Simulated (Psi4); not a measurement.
# Polarizability calculation, with input and output: PO₂

PO₂ (phosphorus dioxide), multiplicity 2, SMILES [O]P=O, computed with B3LYP/def2-SVP, UKS (Psi4 1.11).

The geometry comes from this level: GFN2-xTB.

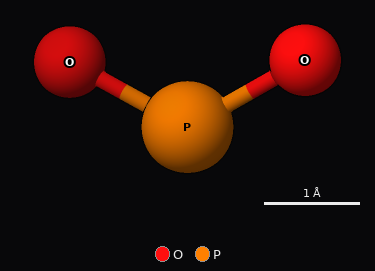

Fig. 1: The structure (ball-and-stick view, seen at a tilt).

Summary

| quantity | value |
| --- | --- |
| outcome | converged |
| total energy | −491.553818 hartree |
| basis functions | 46 |
| ⟨S²⟩ | 0.755 |
| dipole moment | 1.87 D |
| hardware | 1 thread of Intel Xeon @ 2.90GHz (Ice Lake), 16 GiB of memory available, shared host |
| wall time | 3.6 s |
| peak memory | 0.21 GiB |

Input (job.dat)
```
memory 1600 MB

molecule {
  0 2
  O      0.331710     1.226310     0.317670
  P     -0.403940     0.077030    -0.212130
  O      0.072230    -1.303340    -0.105540
  symmetry c1
}

set basis def2-SVP
set reference uks
set puream true
set scf_type pk
set dft_radial_points 35
set dft_spherical_points 110
set maxiter 150

result, w = properties('b3lyp', properties=['dipole_polarizabilities'], return_wfn=True)
```

Launch command:
```bash
psi4 -i job.dat -o job.out -n 1
```

Log
```
Psi4 1.11 release

   => Loading Basis Set <=

    Name: DEF2-SVP
    Role: ORBITAL
    Keyword: BASIS

         ---------------------------------------------------------
                                   SCF
                              UKS Reference
                        1 Threads,   1525 MiB Core
         ---------------------------------------------------------

  ==> Geometry <==

    Molecular point group: c1
    Full point group: Cs

    Geometry (in Angstrom), charge = 0, multiplicity = 2:

       Center              X                  Y                   Z               Mass
    ------------   -----------------  -----------------  -----------------  -----------------
         O            0.551934518743     1.213728575746    -0.000000000000    15.994914619570
         P           -0.347664437022     0.058983928784     0.000000000000    30.973761998420
         O            0.121309183005    -1.327949515048     0.000000000000    15.994914619570

  Running in c1 symmetry.

  Rotational constants: A =      2.22372  B =      0.31718  C =      0.27759 [cm^-1]
  Rotational constants: A =  66665.49082  B =   9508.96633  C =   8321.94847 [MHz]
  Nuclear repulsion =   99.891557751564903

  Charge       = 0
  Multiplicity = 2
  Electrons    = 31
  Nalpha       = 16
  Nbeta        = 15

  ==> Algorithm <==

  SCF Algorithm Type is PK.
  DIIS enabled.
  MOM disabled.
  Fractional occupation disabled.
  Guess Type is SAD.
  Energy threshold   = 1.00e-06
  Density threshold  = 1.00e-06
  Integral threshold = 1.00e-12

  ==> Primary Basis <==

  Basis Set: DEF2-SVP
    Blend: DEF2-SVP
    Number of shells: 20
    Number of basis functions: 46
    Number of Cartesian functions: 49
    Spherical Harmonics?: true
    Max angular momentum: 2

  ==> DFT Potential <==

   => LibXC <=

    Version 7.1.2

   => Composite Functional: B3LYP <=

    B3LYP Hyb-GGA Exchange-Correlation Functional

    Deriv               =              1
    GGA                 =           TRUE
    Meta                =          FALSE

    Exchange Hybrid     =           TRUE
    MP2 Hybrid          =          FALSE

   => Exchange Functionals <=

    0.0800   Slater exchange
    0.7200         Becke 88

   => Exact (HF) Exchange <=

    0.2000               HF

   => Correlation Functionals <=

    0.1900   Vosko, Wilk & Nusair (VWN5_RPA)
    0.8100   Lee, Yang & Parr

   => LibXC Density Thresholds  <==

    XC_HYB_GGA_XC_B3LYP:  1.00E-15

   => Molecular Quadrature <=

    Radial Scheme          =       TREUTLER
    Pruning Scheme         =           NONE
    Nuclear Scheme         =       TREUTLER

    Blocking Scheme        =         OCTREE
    BS radius alpha        =              1
    Pruning alpha          =              1
    Radial Points          =             35
    Spherical Points       =            110
    Total Points           =          11201
    Total Blocks           =            124
    Max Points             =            253
    Max Functions          =             46
    Weights Tolerance      =       1.00E-15

  ==> Integral Setup <==

  Using in-core PK algorithm.
   Calculation information:
      Number of atoms:                   3
      Number of AO shells:              20
      Number of primitives:             42
      Number of atomic orbitals:        49
      Number of basis functions:        46

      Integral cutoff                 1.00e-12
      Number of threads:                 1

  Performing in-core PK
  Using 1169642 doubles for integral storage.
  We computed 21389 shell quartets total.
  Whereas there are 22155 unique shell quartets.

  ==> DiskJK: Disk-Based J/K Matrices <==

    J tasked:                  Yes
    K tasked:                  Yes
    wK tasked:                  No
    Memory [MiB]:             1130
    Schwarz Cutoff:          1E-12

  Cached 100.0% of DFT collocation blocks in 0.014 [GiB].

  Minimum eigenvalue in the overlap matrix is 2.3497872294E-02.
  Reciprocal condition number of the overlap matrix is 6.8459378866E-03.
    Using symmetric orthogonalization.

  ==> Pre-Iterations <==

  SCF Guess: Superposition of Atomic Densities via on-the-fly atomic UHF (no occupation information).

   -------------------------
    Irrep   Nso     Nmo
   -------------------------
     A         46      46
   -------------------------
    Total      46      46
   -------------------------

  ==> Iterations <==

                        Total Energy        Delta E     RMS |[F,P]|

   @UKS iter SAD:  -491.28632812394181   -4.91286e+02   0.00000e+00
   @UKS iter   1:  -491.22418362309242    6.21445e-02   1.94243e-02 DIIS/ADIIS
   @UKS iter   2:  -490.05244197970234    1.17174e+00   4.02892e-02 DIIS/ADIIS
   @UKS iter   3:  -491.53787380553081   -1.48543e+00   4.52627e-03 DIIS/ADIIS
   @UKS iter   4:  -491.55315376761695   -1.52800e-02   7.24516e-04 DIIS/ADIIS
   @UKS iter   5:  -491.55373952414863   -5.85757e-04   2.40666e-04 DIIS/ADIIS
   @UKS iter   6:  -491.55374639639354   -6.87224e-06   2.74056e-04 DIIS/ADIIS
   @UKS iter   7:  -491.55381517903726   -6.87826e-05   3.89882e-05 DIIS
   @UKS iter   8:  -491.55381807582029   -2.89678e-06   8.09163e-06 DIIS
   @UKS iter   9:  -491.55381831809348   -2.42273e-07   3.20798e-06 DIIS
   @UKS iter  10:  -491.55381833621988   -1.81264e-08   8.66543e-07 DIIS
  Energy and wave function converged.

  ==> Post-Iterations <==

   Electrons on quadrature grid:
      Nalpha   =   15.9991017064 ; deviation = -8.983e-04
      Nbeta    =   14.9992270437 ; deviation = -7.730e-04
      Ntotal   =   30.9983287500 ; deviation = -1.671e-03

   @Spin Contamination Metric:   4.861919354E-03
   @S^2 Expected:                7.500000000E-01
   @S^2 Observed:                7.548619194E-01
   @S   Expected:                5.000000000E-01
   @S   Observed:                5.000000000E-01

    Orbital Energies [Eh]
    ---------------------

    Alpha Occupied:

       1A    -77.177537     2A    -19.178733     3A    -19.178717
       4A     -6.672136     5A     -4.838690     6A     -4.836936
       7A     -4.835931     8A     -1.068608     9A     -1.011719
      10A     -0.559845    11A     -0.462164    12A     -0.450838
      13A     -0.444585    14A     -0.362859    15A     -0.355887
      16A     -0.318302

    Alpha Virtual:

      17A     -0.085962    18A      0.073529    19A      0.104683
      20A      0.241803    21A      0.471066    22A      0.495133
      23A      0.527857    24A      0.538820    25A      0.544432
      26A      0.591374    27A      0.785375    28A      0.813559
      29A      0.936462    30A      0.945204    31A      0.978238
      32A      1.020126    33A      1.038000    34A      1.156375
      35A      1.220712    36A      1.285104    37A      2.570378
      38A      2.571901    39A      2.572126    40A      2.590508
      41A      2.640909    42A      2.710190    43A      2.800712
      44A      2.900859    45A      3.232580    46A      3.335872

    Beta Occupied:

       1A    -77.175601     2A    -19.170532     3A    -19.170527
       4A     -6.669716     5A     -4.836928     6A     -4.835139
       7A     -4.831544     8A     -1.049128     9A     -0.989237
      10A     -0.528831    11A     -0.436721    12A     -0.430138
      13A     -0.426355    14A     -0.356281    15A     -0.335964

    Beta Virtual:

      16A     -0.201842    17A     -0.066543    18A      0.086739
      19A      0.126612    20A      0.255414    21A      0.476441
      22A      0.503083    23A      0.548228    24A      0.555322
      25A      0.574250    26A      0.594573    27A      0.796808
      28A      0.821850    29A      0.941307    30A      0.961758
      31A      0.996265    32A      1.025512    33A      1.061073
      34A      1.163365    35A      1.239875    36A      1.293838
      37A      2.580253    38A      2.582083    39A      2.591914
      40A      2.607293    41A      2.671189    42A      2.716566
      43A      2.818001    44A      2.921711    45A      3.252451
      46A      3.353606

    Final Occupation by Irrep:
              A
    DOCC [    15 ]
    SOCC [     1 ]
    NA   [    16 ]
    NB   [    15 ]

  @UKS Final Energy:  -491.55381833621988

   => Energetics <=

    Nuclear Repulsion Energy =             99.8915577515649034
    One-Electron Energy =                -876.5706548166710945
    Two-Electron Energy =                 317.7738709689567145
    DFT Exchange-Correlation Energy =     -32.6485922400704354
    Empirical Dispersion Energy =           0.0000000000000000
    VV10 Nonlocal Energy =                  0.0000000000000000
    Total Energy =                       -491.5538183362198765

  UHF NO Occupations:
  HONO-2 :   14  A 1.9993258
  HONO-1 :   15  A 1.9985118
  HONO-0 :   16  A 1.0000000
  LUNO+0 :   17  A 0.0014882
  LUNO+1 :   18  A 0.0006742
  LUNO+2 :   19  A 0.0001500
  LUNO+3 :   20  A 0.0000468

Computation Completed

Properties will be evaluated at   0.000000,   0.000000,   0.000000 [a0]

Properties computed using the B3LYP density matrix

 Multipole Moments:

 ------------------------------------------------------------------------------------
     Multipole            Electronic (a.u.)      Nuclear  (a.u.)        Total (a.u.)
 ------------------------------------------------------------------------------------

 L = 1.  Multiply by 2.5417464519 to convert [e a0] to [Debye]
 Dipole X            :         -1.0493135            0.3231112           -0.7262023
 Dipole Y            :          0.1781502           -0.0548183            0.1233319
 Dipole Z            :         -0.0000000           -0.0000000           -0.0000000
 Magnitude           :                                                    0.7366007

 ------------------------------------------------------------------------------------

         ---------------------------------------------------------
                       CPSCF Linear Response Solver
         ---------------------------------------------------------

   ==> Requested Responses <==

    Dipole polarizabilities

   ==> Coupled-Perturbed UKS Solver <==

    Maxiter             =         100
    Convergence         =   1.000E-06
    Number of equations =           6
   -----------------------------------------------------
     Iter   Residual RMS      Max RMS  Remain  Time [s]
   -----------------------------------------------------
    Guess      3.466e+00    4.497e+00       3         0
        1      1.210e+00    1.656e+00       3         0
        2      3.139e-01    6.154e-01       3         0
        3      1.338e-01    2.407e-01       3         0
        4      4.439e-02    6.536e-02       3         0
        5      1.867e-02    3.009e-02       3         0
        6      5.799e-03    1.052e-02       3         1
        7      2.420e-03    3.989e-03       3         1
        8      7.175e-04    1.142e-03       3         1
        9      2.127e-04    3.800e-04       2         1
       10      6.312e-05    1.282e-04       2         1
       11      1.493e-05    3.230e-05       2         1
       12      3.485e-06    5.474e-06       2         1
       13      1.041e-06    1.154e-06       2         1
       14      4.220e-07    2.475e-07       0         2
   -----------------------------------------------------

    Solver has converged.

   ==> Response Properties <==

    => Dipole polarizabilities <=

              X          Y          Z
    ----- ---------- ---------- ----------
      X     19.89003    1.59714    0.00000
      Y      1.59714   29.07409    0.00000
      Z      0.00000    0.00000   15.37052

	total time  =          3 seconds =       0.05 minutes

    Psi4 run time: 0:00:02.68
```
